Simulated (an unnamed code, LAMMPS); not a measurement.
# Free surface of aqueous N(CH3)4+ and OH-, 6.6 mol of salt per kg of water at 400 K (221 atoms): cheaper and dearer calculations compared, part 2 of 3

Aim: see how far forces, energy and gap of free surface of aqueous N(CH3)4+ and OH-, 6.6 mol of salt per kg of water at 400 K (221 atoms) move when the settings change, and what each change costs. A setting counts as converged where the r.m.s. difference of forces stays under 1 % of the r.m.s. force.

unnamed code; Kohn-Sham DFT, PBE+D3(BJ), PAW (set soft_2), plane waves.

The cell: 20 C, 5 N, 149 H and 47 O. The network of contacts between molecules at the start is that of the classical potential that made the cell. The concentration wasn't checked against solubility and may exceed it. Beside vacuum, support functions can miss their usual error bounds without a warning. The Brillouin zone is sampled at Γ only, in a cell whose shortest periodic width is 12 Å.

So far. Step 4 (Support functions medium): Forces differ from the reference by 11 meV/Å r.m.s., 1.3 % of their size, over a tolerance of 1 %; the energy by -4.9 meV/atom. It took 2.1 min and 15 cycles; the reference's time can't be set against it, since the two runs asked for unlike analyses.

## 5. Dispersion off

The dispersion term is taken out, to show its share in the forces. Such a term doesn't depend on the density, so the levels stay.

This step: Kohn-Sham DFT, PBE, PAW (set soft_2), plane waves (unnamed code).

The input, input.yaml:

```yaml
crystal:
  lattice:
    - [11.70752, 0.0, 0.0]
    - [0.0, 11.70752, 0.0]
    - [0.0, 0.0, 26.47101]
  atoms:
    [... the 221 atom lines of step 3 ...]
kpoints:
  mp_grid: { grid: [1, 1, 1] }
hamiltonian:
  xc: pbe
scf:
  occupations: { method: fixed }
output:
  forces: true
  populations: true
  dos:
    method: { smearing: { sigma: 0.15 } }
    de: 0.1
    projected: { site_lists: { C: [C], H: [H], "N": ["N"], O: [O] } }
  eigenvalues: true
```

On the command line:

```
$ dft run input.yaml --threads 8 --pin off --max-ram 15872MiB --backend cpu --events-out ev --progress --plain --runs-dir out
```

Numbers of over 12 decimals in the logs are rounded to 6 here.

The log of the run:

```text
[...]
Crystal: 221 atoms, lattice volume = 3628.276 Å³
Basis set: ecut = 420 eV, 71001 PW (Γ), exchange–correlation on 160×160×360 points (8 copies of the dense FFT grid, shifted against one another)
Bands: 489, of which v1, the nominal top of the filled ones, is band 268 counted from 1 (267 counted from 0)
Symmetry: 1 space group operations
[...]
k-points: 1
[...]
SCF iter   1: F=—  HF=-35991.112326 eV  |F-HF|=—  |Δ(HF+E_count)|=         —  Δρ=3.31e-3  dr2=5.95e-1  ethr=1.77e-3  ⟨swp⟩=5.0  Hψ=1721  notcnv=0  defer=219
[...]
SCF iter   8: F=—  HF=-35990.894909 eV  |F-HF|=—  |Δ(HF+E_count)|=   2.27e-6  Δρ=5.69e-6  dr2=9.02e-7  ethr=5.39e-10  ⟨swp⟩=3.0  Hψ=546  notcnv=0  defer=215
SCF iter   9: F=-35990.894909 eV  HF=-35990.894909 eV  |F-HF|=2.83e-8  |Δ(HF+E_count)|=   4.94e-8  Δρ=1.39e-6  dr2=3.90e-8  ethr=1.87e-11  ⟨swp⟩=20.0  Hψ=4350  notcnv=0
SCF 1 converged in 9 iterations: F = -35990.894909 eV  dr2 = 3.90e-8
[...]
SCF converged after 9 iterations
Free energy (F): -35990.894909 eV
[...]
Internal energy: -35990.894909 eV  (E = F + TS)
E sigma→0 (E₀):  -35990.894909 eV
Fermi energy:    -2.737176 eV
[...]
Σ components = -35990.894909   (vs F -35990.894909, Δ=0.00e0)
--- Forces (eV/Å), atoms counted from 1 ---
  atom   1  C      0.86639855     1.68293292    -2.82891239
  atom   2  N      0.19866921     1.39468958    -0.16168958
  atom   3  C     -0.69671910     3.19333678     1.45590123
  atom   4  C     -0.01159875    -0.07022130    -0.89282118
[...]
atom 221  H     -0.24126423    -0.68898654     0.17361847
  max |Σ_I F_I| component: 2.97e-4 eV/Å
--- Band table (eV) ---
[...]
--- Löwdin populations: 221 sites ---
  site symbol       q [e]
     0      C      4.3312
     1      N      4.8550
     2      C      4.3485
[...]
220      H      0.6629
  spilling = 0.012563 (of n_electrons = 536.000000)
```

Run time: 25 s. Hardware: 8 threads of Intel Xeon Platinum 8488C (Sapphire Rapids), shared host; peak memory 4.8 GiB; 3 min of CPU time.

Forces differ from the reference by 6.2 meV/Å r.m.s., 0.79 % of their size.

## 6. Cutoff 300 eV

The basis is cut, and this run measures the price in accuracy. It goes from 420 to 300 eV.

This step: Kohn-Sham DFT, PBE+D3(BJ), PAW (set soft_2), plane waves (unnamed code).

input.yaml, the sections that differ from step 5:

```yaml
hamiltonian:
  xc: pbe
  dispersion: d3bj
output:
  forces: true
  populations: intrinsic
  dos:
    method: { smearing: { sigma: 0.1 } }
    de: 0.1
    projected: { site_lists: { C: [C], H: [H], "N": ["N"], O: [O] } }
  eigenvalues: true
basis:
  ecutwfc: "300 eV"
# crystal, kpoints, scf: as in step 5
```

The log of the run:

```text
Warning: basis.ecutwfc = 300 eV is below the records' recommended 420 eV, and the density's cutoff is lower with it unless basis.ecutrho_ratio is high enough to keep the records' density cutoff: compare with a run at a higher cutoff
[...]
Crystal: 221 atoms, lattice volume = 3628.276 Å³
Basis set: ecut = 300 eV, 42847 PW (Γ), exchange–correlation on 144×144×300 points (8 copies of the dense FFT grid, shifted against one another)
Bands: 489, of which v1, the nominal top of the filled ones, is band 268 counted from 1 (267 counted from 0)
Symmetry: 1 space group operations
[...]
k-points: 1
[...]
SCF iter   1: F=—  HF=-35968.267857 eV  |F-HF|=—  |Δ(HF+E_count)|=         —  Δρ=1.04e-2  dr2=1.31e0  ethr=1.77e-3  ⟨swp⟩=5.0  Hψ=1719  notcnv=0  defer=219
[...]
SCF iter   9: F=-35968.202411 eV  HF=-35968.202411 eV  |F-HF|=1.05e-8  |Δ(HF+E_count)|=   1.59e-7  Δρ=1.46e-6  dr2=5.28e-8  ethr=1.87e-11  ⟨swp⟩=20.0  Hψ=4093  notcnv=0
SCF 1 converged in 9 iterations: F = -35968.202411 eV  dr2 = 5.28e-8
[...]
SCF converged after 9 iterations
Free energy (F): -35968.202411 eV
[...]
Internal energy: -35968.202411 eV  (E = F + TS)
E sigma→0 (E₀):  -35968.202411 eV
Fermi energy:    -2.740315 eV
[...]
--- Forces (eV/Å), atoms counted from 1 ---
  atom   1  C      0.88669816     1.63010342    -2.85396408
  atom   2  N      0.21877186     1.51492860    -0.16845368
  atom   3  C     -0.66321137     3.12312357     1.50178565
  atom   4  C     -0.06438583    -0.07582316    -0.92330221
  atom   5  C      0.87757788    -0.78362967    -0.41727668
  atom   6  H     -0.85532044    -0.52602848     0.03586673
  atom   7  H     -0.31704265    -0.90345894     1.58481260
  atom   8  H      0.13356254     0.20766899     0.84990852
  atom   9  H      1.06317392    -0.64186931    -0.68676864
  atom  10  H     -0.12412425    -1.85225429    -0.48274463
  atom  11  H     -0.05097331    -0.46097735     0.60610924
  atom  12  H     -0.06396948     0.19483063     0.51475016
  atom  13  H     -0.55310455    -0.12481334     0.28593802
  atom  14  H      0.32642240    -0.39651065    -0.22479967
[...]
atom 220  O      0.16708750     0.77428986     0.36481712
  atom 221  H     -0.23804526    -0.70194269     0.18066447
  max |Σ_I F_I| component: 7.91e-5 eV/Å
--- Band table (eV) ---
[...]
--- intrinsic populations: 221 sites ---
  site symbol       q [e]
     0      C      4.4144
     1      N      4.8961
     2      C      4.4244
[...]
220      H      0.6674
  spilling = 0.000000 (of n_electrons = 536.000000)
```

Elapsed: 16 s, on 8 threads; peak memory 3.2 GiB.

The program notes that the cutoff lies under the one recommended for these potentials.

Forces differ from the reference by 42 meV/Å r.m.s., 5.4 % of their size, far over a tolerance of 1 %; the energy by +139 meV/atom and the gap by -0.019 eV. The setting is coarser than the default on purpose.

## 7. Functional r2SCAN+D3(BJ) (500 eV)

The meta-GGA r2SCAN uses the kinetic energy density as well as the density and its gradient. Besides, the parameters of the dispersion term change with the functional and the cutoff goes from 420 to 500 eV.

This step: Kohn-Sham DFT, r2SCAN+D3(BJ), PAW (set soft_2), plane waves (unnamed code).

input.yaml: that of step 6 with these lines changed.

```diff
@@ -10,3 +10,3 @@
 hamiltonian:
-  xc: pbe
+  xc: r2scan
   dispersion: d3bj
@@ -16,3 +16,3 @@
   forces: true
-  populations: intrinsic
+  populations: true
   dos:
@@ -22,3 +22 @@
   eigenvalues: true
-basis:
-  ecutwfc: "300 eV"
```

The log of the run:

```text
Warning: the engine holds no damping parameters fitted to this dispersion correction and functional, so the run takes those fitted to r2scan beside the three-body term, which d3bj leaves out (hamiltonian.dispersion, under Limitations)
[...]
Crystal: 221 atoms, lattice volume = 3628.276 Å³
Basis set: ecut = 500 eV, 92137 PW (Γ), exchange–correlation on 360×360×800 points (64 copies of the dense FFT grid, shifted against one another)
Bands: 489, of which v1, the nominal top of the filled ones, is band 268 counted from 1 (267 counted from 0)
Symmetry: 1 space group operations
[...]
k-points: 1
[...]
SCF iter   1: F=—  HF=-36076.584582 eV  |F-HF|=—  |Δ(HF+E_count)|=         —  Δρ=5.14e-3  dr2=1.22e0  dr2_τ=1.09e1  ethr=1.77e-3  ⟨swp⟩=5.0  Hψ=1740  notcnv=0  defer=219
[...]
SCF iter   8: F=—  HF=-36072.871691 eV  |F-HF|=—  |Δ(HF+E_count)|=   7.65e-6  Δρ=5.08e-6  dr2=6.78e-7  dr2_τ=1.28e-7  ethr=9.99e-10  ⟨swp⟩=3.0  Hψ=544  notcnv=0  defer=218
SCF iter   9: F=-36072.871692 eV  HF=-36072.871692 eV  |F-HF|=5.20e-8  |Δ(HF+E_count)|=   8.68e-7  Δρ=1.59e-6  dr2=7.08e-8  dr2_τ=1.17e-8  ethr=1.87e-11  ⟨swp⟩=22.0  Hψ=4390  notcnv=0
SCF 1 converged in 9 iterations: F = -36072.871692 eV  dr2 = 7.08e-8
[...]
SCF converged after 9 iterations
Free energy (F): -36072.871692 eV
[...]
Internal energy: -36072.871692 eV  (E = F + TS)
E sigma→0 (E₀):  -36072.871692 eV
Fermi energy:    -3.039206 eV
[...]
Σ components = -36072.871692   (vs F -36072.871692, Δ=0.00e0)
--- Forces (eV/Å), atoms counted from 1 ---
  atom   1  C      0.87985448     1.71897589    -2.85419662
  atom   2  N      0.18775276     1.40163884    -0.16954589
  atom   3  C     -0.71893210     3.29525106     1.34345575
  atom   4  C      0.17372357    -0.13417978    -0.87877248
[...]
atom 221  H     -0.16141251    -1.07576330     0.20039181
  max |Σ_I F_I| component: 3.77e-4 eV/Å
--- Band table (eV) ---
[...]
--- Löwdin populations: 221 sites ---
  site symbol       q [e]
     0      C      4.3183
     1      N      4.8713
     2      C      4.3366
[...]
220      H      0.6639
  spilling = 0.012521 (of n_electrons = 536.000000)
```

Elapsed: 56 s, on 8 threads; peak memory 10 GiB.

Notices of the run: dispersion damping borrowed.

Forces differ from the reference by 222 meV/Å r.m.s., 28 % of their size; the gap by +0.56 eV. It took 56 s and 9 cycles; the reference's time can't be set against it, since the two runs asked for unlike analyses.

## 8. Another try, on a changed input

The input is spoilt on purpose; the run shows how that looks.

This step: Kohn-Sham DFT, PBE+D3(BJ), PAW (set soft_2), plane waves (unnamed code).

input.yaml, the sections that differ from step 7:

```yaml
hamiltonian:
  xc: pbe
  dispersion: d3bj
scf:
  occupations: { method: fixed }
  mixing: { algorithm: anderson, beta: 1.5, ndim: 1, preconditioner: none }
  max_iter: 50
output:
  forces: true
# crystal, kpoints: as in step 7
```

The log of the run:

```text
Error: invalid value for `scf.mixing.beta`: must be finite and in (0, 1]; got 1.5
```

It took 0.03 s on 8 threads; peak memory 0.043 GiB.

The run ended with an error.

The program's message: “Error: invalid value for `scf.mixing.beta`: must be finite and in (0, 1]; got 1.5”

The fault in the input: mixing far too strong (scf.mixing.algorithm = "anderson", scf.mixing.beta = 1.5, scf.mixing.ndim = 1 and scf.mixing.preconditioner = "none"). The fix is to take out scf.mixing.algorithm and take out scf.mixing.beta.

## 9. Changed: hamiltonian.xc = "pbesol"

PBEsol restores the gradient expansion of exchange for slowly varying densities and usually gives shorter bonds in solids than PBE. Changed here: hamiltonian.xc = "pbesol".

This step: Kohn-Sham DFT, PBEsol+D3(BJ), PAW (set soft_2), plane waves (unnamed code).

input.yaml, the sections that differ from step 8:

```yaml
hamiltonian:
  xc: pbesol
  dispersion: d3bj
scf:
  occupations: { method: fixed }
output:
  forces: true
  populations: true
  dos:
    method: { smearing: { sigma: 0.15 } }
    de: 0.1
    projected: { site_lists: { C: [C], H: [H], "N": ["N"], O: [O] } }
  eigenvalues: true
# crystal, kpoints: as in step 8
```

The log of the run:

```text
[...]
Crystal: 221 atoms, lattice volume = 3628.276 Å³
Basis set: ecut = 420 eV, 71001 PW (Γ), exchange–correlation on 160×160×360 points (8 copies of the dense FFT grid, shifted against one another)
Bands: 489, of which v1, the nominal top of the filled ones, is band 268 counted from 1 (267 counted from 0)
Symmetry: 1 space group operations
[...]
k-points: 1
[...]
SCF iter   1: F=—  HF=-35542.245784 eV  |F-HF|=—  |Δ(HF+E_count)|=         —  Δρ=4.50e-3  dr2=7.77e-1  ethr=1.77e-3  ⟨swp⟩=5.0  Hψ=1732  notcnv=0  defer=219
[...]
SCF iter   8: F=—  HF=-35542.025976 eV  |F-HF|=—  |Δ(HF+E_count)|=   3.27e-6  Δρ=5.04e-6  dr2=6.33e-7  ethr=7.97e-10  ⟨swp⟩=2.0  Hψ=521  notcnv=0  defer=218
SCF iter   9: F=-35542.025976 eV  HF=-35542.025976 eV  |F-HF|=2.01e-8  |Δ(HF+E_count)|=   3.03e-7  Δρ=1.50e-6  dr2=6.18e-8  ethr=1.87e-11  ⟨swp⟩=23.0  Hψ=4286  notcnv=0
SCF 1 converged in 9 iterations: F = -35542.025976 eV  dr2 = 6.18e-8
[...]
SCF converged after 9 iterations
Free energy (F): -35542.025976 eV
[...]
Internal energy: -35542.025976 eV  (E = F + TS)
E sigma→0 (E₀):  -35542.025976 eV
Fermi energy:    -2.820060 eV
[...]
Σ components = -35542.025976   (vs F -35542.025976, Δ=0.00e0)
--- Forces (eV/Å), atoms counted from 1 ---
  atom   1  C      1.07874114     1.51072600    -3.07989050
  atom   2  N      0.21226429     1.39238882    -0.16347530
  atom   3  C     -0.64791217     3.01579749     1.85514059
  atom   4  C     -0.44489888    -0.05438446    -1.00356227
[...]
atom 221  H     -0.25269117    -0.55614047     0.17802981
  max |Σ_I F_I| component: 4.37e-4 eV/Å
--- Band table (eV) ---
[...]
--- Löwdin populations: 221 sites ---
  site symbol       q [e]
     0      C      4.3505
     1      N      4.8482
     2      C      4.3690
[...]
220      H      0.6590
  spilling = 0.012217 (of n_electrons = 536.000000)
```

Run time: 28 s. Hardware: 8 threads; peak memory 4.8 GiB; 3.3 min of CPU time.

Forces differ from the reference by 116 meV/Å r.m.s., 15 % of their size; the gap by +0.061 eV.

## 10. Cost against change

Differences are against the plane-wave reference (Kohn-Sham DFT, PBE+D3(BJ), PAW (set soft_2), plane waves), whose r.m.s. force component is 0.780 eV/Å. Energies are set beside the reference only for runs with its functional, potentials and electron count. Times are for 8 threads of Intel Xeon Platinum 8488C (Sapphire Rapids), shared host. The reference's time includes grids, which some other runs skip.

| run | Δ force, r.m.s. (meV/Å) | share of r.m.s. force (%) | Δ energy (meV/atom) | Δ gap (eV) | cycles | time | host memory (GiB) |
| --- | --- | --- | --- | --- | --- | --- | --- |
| reference | - | - | - | - | 9 | 30 s | 4.9 |
| support functions medium | 10.5 | 1.35 | -4.89 | 7.0e-4 | 15 | 2.1 min | 7.3 |
| dispersion off | 6.18 | 0.792 | - | 0 | 9 | 25 s | 4.8 |
| cutoff 300 eV | 42.4 | 5.43 | 139 | -0.0195 | 9 | 16 s | 3.2 |
| functional r2SCAN+D3(BJ) (500 eV) | 222 | 28.4 | - | 0.562 | 9 | 56 s | 10 |
| hamiltonian.xc = "pbesol" | 116 | 14.8 | - | 0.0615 | 9 | 28 s | 4.8 |

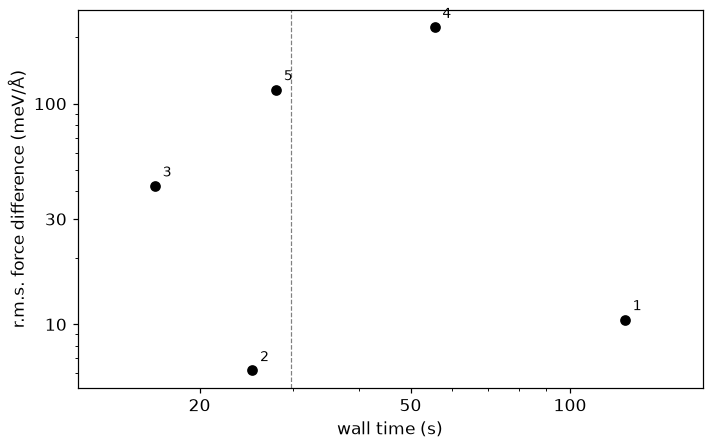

Force difference from the reference against wall time; the dashed line marks the reference's time. Points: 1 support functions medium; 2 dispersion off; 3 cutoff 300 eV; 4 functional r2SCAN+D3(BJ) (500 eV); 5 hamiltonian.xc = "pbesol".

[end of part 2 of 3]

[Logs are printed without paths, hosts, clocks, repeated set-up lines and the standing remarks that a program may print on its own settings, such as how far it seeks lower states.]

[Hosts, paths, dates, database ids (printed as entryN), source tags and the programs' standing remarks are cut or masked in the printed files.]
